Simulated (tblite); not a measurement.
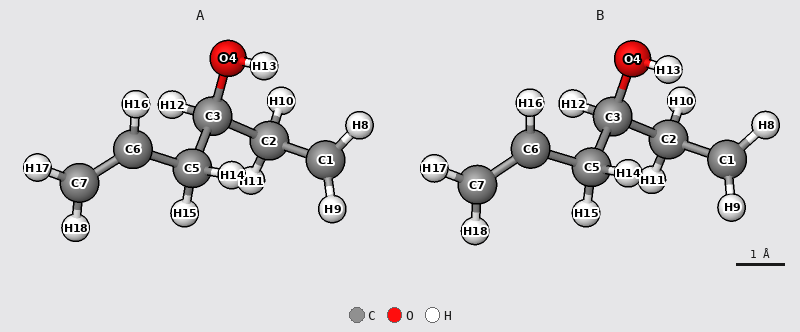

Two geometries of C$_{6}$H$_{11}$O (multiplicity 2), drawn at one scale. One is the start of a relaxation, the other its converged end. A ball-and-stick model, seen at a tilt.

Method: tblite, GFN2-xTB geometry optimisation, gas phase. 

Which of the two is the end point?

Answer. Structure A is the relaxed one. After 65 geometry steps the energy has fallen by 0.121 eV. The atom that moves furthest after the best rigid fit is H8 (0.27 Å). By element the largest moves are H 0.27 Å, O 0.11 Å, C 0.06 Å. Among the contacts that change: C3–O4 1.447 → 1.401 Å, C6–C7 1.341 → 1.320 Å, C2–C3 1.549 → 1.569 Å, C1–C2 1.483 → 1.466 Å. Bond angles that change, for instance: C3–C2–H10 109.0° → 105.6°, C6–C5–H14 106.6° → 109.8°, H10–C2–H11 106.3° → 109.2°.

Run time: the GFN2-xTB geometry optimisation behind this (18 atoms in its input) took 0.27 s of wall time on one thread of Arm Neoverse V2, with a peak memory of 0.18 GiB. The host was shared with other jobs, which can slow a run.
